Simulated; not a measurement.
**(BaO)2(AgCl)2 [001] superlattice, started as rocksalt type: phonon inputs changed**

Aim: a phonon run on (BaO)2(AgCl)2 [001] superlattice, started as rocksalt type at the usual settings, then tests of other inputs against it.

Main program and level: unnamed code; DFT PBE, scalar-relativistic, plane waves, PAW.

The structure was built from a prototype and need not be the compound's stable phase.

### 1. Starting point

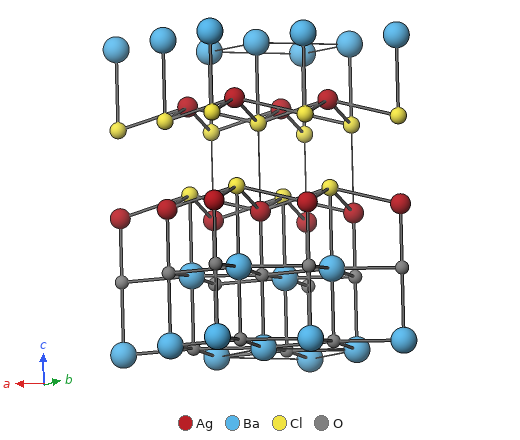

The starting structure, seen from a free direction (silver red, barium blue, chlorine yellow, oxygen grey). 2×2×1 cells are drawn. Some periodic images of atoms are drawn too.

Structure file:

```cif
data_structure
_symmetry_space_group_name_H-M 'P 1'
_symmetry_Int_Tables_number 1
_cell_length_a 3.9008
_cell_length_b 3.9008
_cell_length_c 11.4645
_cell_angle_alpha 90.000
_cell_angle_beta 90.000
_cell_angle_gamma 90.000
_cell_volume 174.45
loop_
_atom_site_label
_atom_site_type_symbol
_atom_site_fract_x
_atom_site_fract_y
_atom_site_fract_z
_atom_site_occupancy
Ag1 Ag 0.00000 0.00000 0.44835 1
Ag2 Ag 0.50000 0.50000 0.80165 1
Ba3 Ba 0.00000 0.00000 0.00143 1
Ba4 Ba 0.50000 0.50000 0.24857 1
Cl5 Cl 0.50000 0.50000 0.51342 1
Cl6 Cl 0.00000 0.00000 0.73658 1
O7 O 0.50000 0.50000 0.01047 1
O8 O 0.00000 0.00000 0.23953 1
```

### 2. Modes at Γ

The cell comes from relaxations at this level that are not shown. The zone centre is the only wavevector solved here; it holds the modes that light can see, as far as symmetry allows. The response to a homogeneous field gives the Born charges and the dielectric tensor, and its change with displacement the Raman tensors.

input.yaml

```yaml
crystal:
  lattice:
    - [2.7583081714, 2.7583081714, 0.0]
    - [-2.7583081714, 2.7583081714, 0.0]
    - [0.0, 0.0, 11.4644651175]
  atoms:
    - { symbol: Ag, position: [0.0, 0.0, 0.4483515468] }
    - { symbol: Ag, position: [0.5, 0.5, 0.8016484532] }
    - { symbol: Ba, position: [0.0, 0.0, 0.0014295058] }
    - { symbol: Ba, position: [0.5, 0.5, 0.2485704942] }
    - { symbol: Cl, position: [0.5, 0.5, 0.5134161076] }
    - { symbol: Cl, position: [0.0, 0.0, 0.7365838924] }
    - { symbol: O, position: [0.5, 0.5, 0.0104690207] }
    - { symbol: O, position: [0.0, 0.0, 0.2395309793] }
kpoints:
  mp_grid: { grid: [8, 8, 2] }
hamiltonian:
  xc: pbe
scf:
  occupations: { method: fixed }
output:
  eigenvalues: true
phonons:
  method: dfpt
  dielectric: true
  rigid_motions: translations
  raman: true
```

Started as:

```
$ dft run input.yaml --threads 4 --pin off --max-ram 14336MiB --backend cpu --events-out ev --progress --plain --runs-dir out
```

Numbers of over 12 decimals in the logs are rounded to 6 here.

Log:

```text
Engine: dft, aarch64-unknown-linux-gnu
Pseudopotentials: kind: paw
Pseudopotential: Ag, paw, valence charge 19, recommended cutoff 420 eV (normal), Ag.paw
Pseudopotential: Ba, paw, valence charge 10, recommended cutoff 420 eV (normal), Ba.paw
Pseudopotential: Cl, paw, valence charge 7, recommended cutoff 420 eV (normal), Cl.paw
Pseudopotential: O, paw, valence charge 6, recommended cutoff 420 eV (normal), O.paw
Functional definition: PBE
  parameter kappa = 0.804
  parameter beta = 0.066725
  exchange = pbe_x(kappa = kappa, mu = beta*pi^2/3)
  correlation = pbe_c(beta = beta)
Crystal: 8 atoms, lattice volume = 174.449 Å³
Basis set: ecut = 420 eV, 3399 PW (Γ), exchange–correlation on 60×60×160 points (8 copies of the dense FFT grid, shifted against one another)
Bands: 51, of which v1, the nominal top of the filled ones, is band 42 counted from 1 (41 counted from 0)
Symmetry: 16 space group operations
k-points: 42 of 128 (irreducible under 2 space group operations, time reversal used)
Non-local potential: Ag, projectors of the file, l = 0: 3, l = 1: 2, l = 2: 2, l = 3: 1
Non-local potential: Ba, projectors of the file, l = 0: 3, l = 1: 2, l = 2: 2, l = 3: 2
Non-local potential: Cl, projectors of the file, l = 0: 2, l = 1: 2, l = 2: 2
Non-local potential: O, projectors of the file, l = 0: 2, l = 1: 2, l = 2: 1
PAW form: soft (Blöchl's): semilocal exchange-correlation on the pseudo side does not see the compensation charge
PAW one-centre angular grid: Ag, 590 points (default); XC on 64 Gauss nodes
PAW one-centre angular grid: Ba, 194 points (default); XC on 64 Gauss nodes
PAW one-centre angular grid: Cl, 110 points (default); XC on 64 Gauss nodes
PAW one-centre angular grid: O, 110 points (default); XC on 64 Gauss nodes
Initial density: superposition of atomic densities (neutral atoms: chi_scale 0, normalization atom), corrected by the library's trained network
Initial wavefunctions: pseudopotential atomic-orbital guess
Functional: x = pbe(κ = 0.804, μ = 0.219515), c = pbe(β = 0.066725)
SCF iter   1: F=—  HF=-30381.122917 eV  |F-HF|=—  |Δ(HF+E_count)|=         —  Δρ=1.49e-3  dr2=8.04e-3  ethr=1.77e-3  ⟨swp⟩=4.4  Hψ=7333  notcnv=0  defer=281
preconditioner: auto → Resta (q_TF=auto, 2.415 Å⁻¹)  ε∞=5.7  [insulator: Δε(μ)=1.718 eV  Ē_g=10.426 eV  n_scr=48 (ndim 8)  ℏωp=22.5 eV  f_vac=0.017  ε∞_Penn≈5.7]
SCF iter   2: F=—  HF=-30381.121670 eV  |F-HF|=—  |Δ(HF+E_count)|=   1.25e-3  Δρ=7.91e-4  dr2=1.62e-3  ethr=9.57e-6  ⟨swp⟩=2.6  Hψ=4614  notcnv=0  defer=292
SCF iter   3: F=—  HF=-30381.121798 eV  |F-HF|=—  |Δ(HF+E_count)|=   1.28e-4  Δρ=6.51e-4  dr2=6.62e-4  ethr=1.92e-6  ⟨swp⟩=2.0  Hψ=3769  notcnv=0  defer=294
SCF iter   4: F=—  HF=-30381.121696 eV  |F-HF|=—  |Δ(HF+E_count)|=   1.02e-4  Δρ=1.34e-4  dr2=6.53e-5  ethr=7.88e-7  ⟨swp⟩=2.0  Hψ=3450  notcnv=0  defer=282
SCF iter   5: F=—  HF=-30381.121700 eV  |F-HF|=—  |Δ(HF+E_count)|=   3.96e-6  Δρ=6.87e-5  dr2=1.14e-5  ethr=7.77e-8  ⟨swp⟩=2.1  Hψ=3694  notcnv=0  defer=221
SCF iter   6: F=—  HF=-30381.121708 eV  |F-HF|=—  |Δ(HF+E_count)|=   7.84e-6  Δρ=3.23e-5  dr2=1.53e-6  ethr=1.36e-8  ⟨swp⟩=2.0  Hψ=3369  notcnv=0  defer=189
SCF iter   7: F=—  HF=-30381.121712 eV  |F-HF|=—  |Δ(HF+E_count)|=   4.59e-6  Δρ=9.32e-6  dr2=1.20e-7  ethr=1.82e-9  ⟨swp⟩=2.0  Hψ=3744  notcnv=0  defer=164
SCF iter   8: F=—  HF=-30381.121712 eV  |F-HF|=—  |Δ(HF+E_count)|=   1.55e-7  Δρ=2.34e-6  dr2=1.03e-8  ethr=1.43e-10  ⟨swp⟩=2.0  Hψ=3736  notcnv=0  defer=164
SCF iter   9: F=—  HF=-30381.121712 eV  |F-HF|=—  |Δ(HF+E_count)|=   2.27e-8  Δρ=4.84e-7  dr2=5.25e-10  ethr=1.22e-11  ⟨swp⟩=2.0  Hψ=3606  notcnv=0  defer=164
SCF iter  10: F=-30381.121712 eV  HF=-30381.121712 eV  |F-HF|=1.46e-11  |Δ(HF+E_count)|=  8.26e-10  Δρ=1.07e-7  dr2=2.47e-11  ethr=1.00e-12  ⟨swp⟩=17.3  Hψ=15928  notcnv=0
SCF 1 converged in 10 iterations: F = -30381.121712 eV  dr2 = 2.47e-11
  greatest PAW one-centre occupation: 1.000 electrons in one spin orbital (limit 2), on the Ag atom at site 1 (counted from 0), in its partial waves of l = 0
DFPT response loops at Γ: preconditioner auto → Resta (q_TF=auto, 2.415 Å⁻¹)  ε∞=5.8 (no band partly filled); β = 1.00, the filter's whole step (`scf.mixing.beta` (0.50) is not read by the response loops at its default; to damp them type it under 1.00, their step now; it binds the ground state too); Broyden in place of MSR1
── the response to a field inside a basis, on 10×10×4 k-points: an SCF that follows is theirs, and a resumed run solves both again ──
Bands: 43, of which v1, the nominal top of the filled ones, is band 42 counted from 1 (41 counted from 0)
k-points: 30
Initial density: handed on by an earlier stage of this run
Initial wavefunctions: pseudopotential atomic-orbital guess (no wavefunctions were taken with the density)
Eigensolver: Dense (30 Hₖ)
SCF iter   1: F=—  HF=-30380.720435 eV  |F-HF|=—  |Δ(HF+E_count)|=         —  Δρ=7.74e-4  dr2=3.40e-4  ethr=1.00e-1
preconditioner: auto → Resta (q_TF=auto, 2.415 Å⁻¹)  ε∞=7.8  [insulator: Δε(μ)=1.900 eV  Ē_g=8.619 eV  n_scr=48 (ndim 8)  ℏωp=22.5 eV  f_vac=0.016  ε∞_Penn≈7.8]
SCF iter   2: F=—  HF=-30380.720535 eV  |F-HF|=—  |Δ(HF+E_count)|=   9.96e-5  Δρ=3.78e-4  dr2=1.03e-4  ethr=4.05e-7
SCF iter   3: F=—  HF=-30380.720587 eV  |F-HF|=—  |Δ(HF+E_count)|=   5.26e-5  Δρ=1.82e-4  dr2=2.77e-5  ethr=1.22e-7
SCF iter   4: F=—  HF=-30380.720600 eV  |F-HF|=—  |Δ(HF+E_count)|=   1.24e-5  Δρ=7.65e-5  dr2=1.05e-5  ethr=3.29e-8
SCF iter   5: F=—  HF=-30380.720599 eV  |F-HF|=—  |Δ(HF+E_count)|=   1.27e-6  Δρ=1.61e-5  dr2=3.82e-7  ethr=1.25e-8
SCF iter   6: F=—  HF=-30380.720599 eV  |F-HF|=—  |Δ(HF+E_count)|=   3.66e-7  Δρ=4.56e-6  dr2=3.63e-8  ethr=4.55e-10
SCF iter   7: F=—  HF=-30380.720599 eV  |F-HF|=—  |Δ(HF+E_count)|=   5.71e-8  Δρ=1.01e-6  dr2=1.77e-9  ethr=4.32e-11
SCF iter   8: F=-30380.720599 eV  HF=-30380.720599 eV  |F-HF|=1.06e-10  |Δ(HF+E_count)|=   2.92e-9  Δρ=1.66e-7  dr2=5.13e-11  ethr=2.10e-12
SCF 1 converged in 8 iterations: F = -30380.720599 eV  dr2 = 5.13e-11
DFPT response loops at Γ: preconditioner auto → Resta (q_TF=auto, 2.415 Å⁻¹)  ε∞=5.6 (no band partly filled); β = 1.00, the filter's whole step (`scf.mixing.beta` (0.50) is not read by the response loops at its default; to damp them type it under 1.00, their step now; it binds the ground state too); Broyden in place of MSR1
DFPT response loops at Γ: mixed as the last ones told, above
[...]
Γ frequencies (cm⁻¹): 0.00 0.00 0.00 38.65 38.65 52.69 52.69 61.01 61.13 61.13 74.13 74.13 78.49 88.44 88.44 107.25 159.18 162.36 162.36 170.38 170.38 198.21 307.49 308.57
  ε∞ (high-frequency dielectric tensor):
        4.669576    -0.000000     0.000000
       -0.000000     4.669576     0.000000
        0.000000     0.000000     4.441274
  ε⁰ (static dielectric tensor: ions relaxed, cell fixed):
       37.231179     0.000000    -0.000000
        0.000000    37.231179     0.000000
       -0.000000     0.000000    11.762562
  ε⁰ − ε∞ (ionic part):
       32.561603     0.000000    -0.000000
        0.000000    32.561603     0.000000
       -0.000000     0.000000     7.321289
  softest optical mode at Γ: 38.65 cm⁻¹; the repairs (sum rule, projections) moved no ω² at Γ by more than (2.15 cm⁻¹)²
  Born effective charges Z* (e; rows j = field, columns β = displacement):
    site 0:
         1.28977    0.00000    0.00000
        -0.00000    1.28977    0.00000
         0.00000    0.00000    1.35891
    site 1:
         1.28977    0.00000    0.00000
        -0.00000    1.28977    0.00000
        -0.00000   -0.00000    1.35891
    site 2:
         2.78643    0.00000   -0.00000
        -0.00000    2.78643   -0.00000
         0.00000    0.00000    2.42393
    site 3:
         2.78643    0.00000    0.00000
        -0.00000    2.78643    0.00000
         0.00000    0.00000    2.42393
    site 4:
        -1.52837   -0.00000   -0.00000
         0.00000   -1.52837   -0.00000
         0.00000    0.00000   -1.41705
    site 5:
        -1.52837   -0.00000    0.00000
         0.00000   -1.52837    0.00000
         0.00000    0.00000   -1.41705
    site 6:
        -2.54783    0.00000    0.00000
        -0.00000   -2.54783   -0.00000
         0.00000    0.00000   -2.36580
    site 7:
        -2.54783    0.00000    0.00000
        -0.00000   -2.54783    0.00000
         0.00000    0.00000   -2.36580
  Z* charge neutrality: 3.566e-2 e pre-enforcement
  solved inside a basis spanned on kpoints, on 10×10×4 k-points transformed towards the longest dipole: ε∞ is read to err by 2.7e-2, Z* by 2.7e-2 e (field_mesh: kpoints solves on kpoints); Z* is corrected for what the basis lacks
  Raman tensors (in the event stream and the table raman_tensors.tsv): an entry may err by 4.5e-1 Å², one of the second-order susceptibility by 1.6e-18 pm/V (basis, points and sum rule); their sum over the sites missed zero by 1.776e-15 Å² ahead of its enforcement
  optical modes at Γ without the LO–TO term, one row a degenerate level:
      ω (cm⁻¹)  modes    IR ((D/Å)²/amu)  static Raman (Å⁴/amu)  depolarisation
         38.65      2             0.0000                 0.6439           0.750
         52.69      2             3.0215                 0.0000               —
         61.01      1             0.0000                11.0513           0.133
         61.13      2            10.6670                 0.0000               —
         74.13      2             0.0000                 0.0131           0.750
         78.49      1             1.3385                 0.0000               —
         88.44      2             0.0000                 0.0021           0.750
        107.25      1             0.0000                 4.5096           0.000
        159.18      1             5.8557                 0.0000               —
        162.36      2            36.4759                 0.0000               —
        170.38      2             0.0000                 1.1846           0.750
        198.21      1             0.0000                83.9414           0.473
        307.49      1             0.0000                61.9808           0.252
        308.57      1            14.3254                 0.0000               —
  optical modes at Γ + LO–TO along q̂ = [1.0000, 0.0000, 0.0000]:
      ω (cm⁻¹)  modes    IR ((D/Å)²/amu)  static Raman (Å⁴/amu)  depolarisation
         38.65      2             0.0000                 0.6439           0.750
         52.69      1             1.5107                 0.0000               —
         54.44      1             0.0028                 0.0000               —
         61.01      1             0.0000                11.0513           0.133
         61.13      1             5.3335                 0.0000               —
         74.13      2             0.0000                 0.0131           0.750
         78.49      1             1.3385                 0.0000               —
         88.44      2             0.0000                 0.0021           0.750
         91.89      1             0.4233                 0.0000               —
        107.25      1             0.0000                 4.5096           0.000
        159.18      1             5.8557                 0.0000               —
        162.36      1            18.2380                 0.0000               —
        170.38      2             0.0000                 1.1846           0.750
        198.21      1             0.0000                83.9414           0.473
        295.19      1            24.6561                 0.0000               —
        307.49      1             0.0000                61.9808           0.252
        308.57      1            14.3254                 0.0000               —
  optical modes at Γ + LO–TO along q̂ = [0.0000, 1.0000, 0.0000]:
      ω (cm⁻¹)  modes    IR ((D/Å)²/amu)  static Raman (Å⁴/amu)  depolarisation
         38.65      2             0.0000                 0.6439           0.750
         52.69      1             1.5107                 0.0000               —
         54.44      1             0.0028                 0.0000               —
         61.01      1             0.0000                11.0513           0.133
         61.13      1             5.3335                 0.0000               —
         74.13      2             0.0000                 0.0131           0.750
         78.49      1             1.3385                 0.0000               —
         88.44      2             0.0000                 0.0021           0.750
         91.89      1             0.4233                 0.0000               —
        107.25      1             0.0000                 4.5096           0.000
        159.18      1             5.8557                 0.0000               —
        162.36      1            18.2380                 0.0000               —
        170.38      2             0.0000                 1.1846           0.750
        198.21      1             0.0000                83.9414           0.473
        295.19      1            24.6561                 0.0000               —
        307.49      1             0.0000                61.9808           0.252
        308.57      1            14.3254                 0.0000               —
  optical modes at Γ + LO–TO along q̂ = [0.0000, 0.0000, 1.0000]:
      ω (cm⁻¹)  modes    IR ((D/Å)²/amu)  static Raman (Å⁴/amu)  depolarisation
         38.65      2             0.0000                 0.6439           0.750
         52.69      2             3.0215                 0.0000               —
         61.01      1             0.0000                11.0513           0.133
         61.13      2            10.6670                 0.0000               —
         74.13      2             0.0000                 0.0131           0.750
         87.85      1             0.2305                 0.0000               —
         88.44      2             0.0000                 0.0021           0.750
        107.25      1             0.0000                 4.5096           0.000
        162.36      2            36.4759                 0.0000               —
        170.38      2             0.0000                 1.1846           0.750
        189.23      1             2.2368                 0.0000               —
        198.21      1             0.0000                83.9414           0.473
        307.49      1             0.0000                61.9808           0.252
        377.40      1            19.0522                 0.0000               —
[key lines of the parts left out:]
SCF converged after 10 iterations
Free energy (F): -30381.121712 eV
Fermi energy:    7.639068 eV
```

Run time: 8 min. Hardware: 4 threads of Arm Neoverse V2, shared host; peak memory 3.3 GiB; 31 min of CPU time.

In the SCF lines HF is the Harris–Foulkes energy and dr2 the Hartree energy of the density residual, in eV; the loop may stop once dr2 is under the threshold and the program's other checks hold. Hψ counts applications of the Hamiltonian.

This step gave:

| Item | Value |
| --- | --- |
| gap on the k-mesh | 1.758 eV |
| volume per atom | 21.81 Å³ |
| sum-rule residual before enforcement | 1.32e-4 eV/Å² |
| miss of the charge sum rule | 0.03566 e |
| estimated error of the dielectric tensor | 0.02658 |
| estimated error of the Born charges | 0.02686 e |
| point group | 4/mmm |
| highest optical mode at the zone centre (no LO-TO term) | 308.6 cm⁻¹ |
| lowest optical zone-centre mode | 38.65 cm⁻¹ |
| mean high-frequency dielectric constant | 4.593 |
| largest Born charge (third of the trace) | 2.666 e |
| mean static dielectric constant | 28.74 |
| top of the zone-centre spectrum with the field | 377.4 cm⁻¹ |

Without the LO-TO term. Patterns of degenerate modes are one choice out of their space. The modes at Γ (shares of kinetic energy by element, %):

```tsv
mode	frequency (cm⁻¹)	symmetry	Ag %	Ba %	Cl %	O %
1	0.0	acoustic	36	46	12	5
2	0.0	acoustic	36	46	12	5
3	0.0	acoustic	36	46	12	5
4	38.6	Eg	87	9	3	1
5	38.6	Eg	87	9	3	1
6	52.7	Eu	28	48	24	0
7	52.7	Eu	28	48	24	0
8	61.0	A1g	90	4	4	2
9	61.1	Eu	36	1	62	2
10	61.1	Eu	36	1	62	2
11	74.1	Eg	10	89	0	1
12	74.1	Eg	10	89	0	1
13	78.5	A2u	64	25	8	3
14	88.4	Eg	4	0	94	2
15	88.4	Eg	4	0	94	2
16	107.2	A1g	8	79	12	2
17	159.2	A2u	0	24	75	1
18	162.4	Eu	0	5	2	92
19	162.4	Eu	0	5	2	92
20	170.4	Eg	0	1	3	96
21	170.4	Eg	0	1	3	96
22	198.2	A1g	1	12	83	4
23	307.5	A1g	1	4	1	93
24	308.6	A2u	0	4	5	91
```

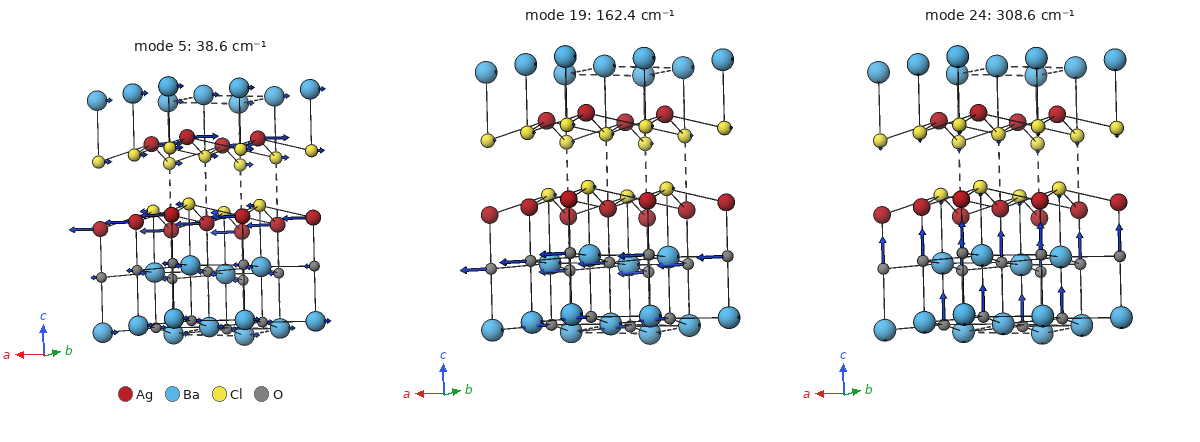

Displacement patterns of modes 5, 19 and 24 at Γ; arrows are exaggerated. 2×2×1 cells are drawn. Some periodic images of atoms are drawn too.

Before it was imposed, the acoustic sum rule was missed by 1.3e-4 eV/Å² and the charge sum rule by 0.036 e. The charge miss is large and points to the mesh or the basis. The lowest optical mode is real, 38.6 cm⁻¹.

The log warns of the k mesh: “the force constants stand on the 8×8×2 k-mesh, whose period is 12.14 times the interband length at k = (0.0000, 0.0000, 0.0000), direct gap 1.960 eV, under 14: take them and everything formed from them as unconverged”.

(Part 1 of 2 ends here.)

[Logs are printed without paths, hosts, clocks, repeated set-up lines and the standing remarks that a program may print on its own settings, such as how far it seeks lower states.]

[Hosts, paths, dates, database ids (printed as entryN), source tags and the programs' standing remarks are cut or masked in the printed files.]
